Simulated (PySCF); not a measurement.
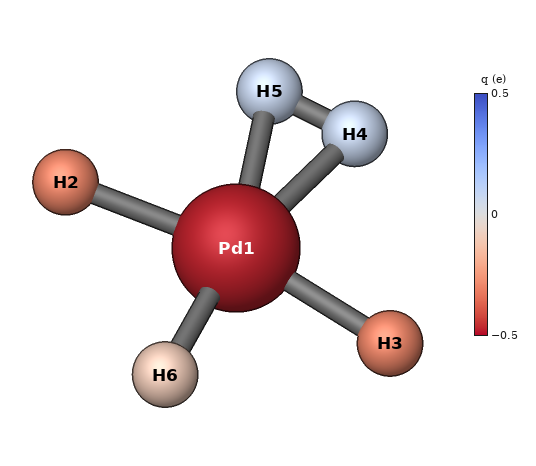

Atoms are coloured by their atomic polar tensor charges. State: charge −1, singlet. The geometry was computed by an optimisation with PBE0/def2-TZVPD with core potentials. Properties computed with RKS-based PBE0, Pd def2-TZVPD with ECP28, H def2-TZVPD; scalar-relativistic core potentials; density fitting (PySCF 2.14.0).

Which atom carries the highest charge (most positive or least negative)?

H4, H5 (0.07 e).

And the lowest?

Pd1 (−0.47 e).

List the atomic polar tensor charges.

```csv
atom,value (e)
Pd1,−0.47
H2,−0.29
H3,−0.29
H4,0.07
H5,0.07
H6,−0.09
```

The search tried a few shapes and spins; others may lie lower.

The PySCF run behind this (6 atoms in its input) took 25 s (wall time) on 4 threads (processor not recorded).
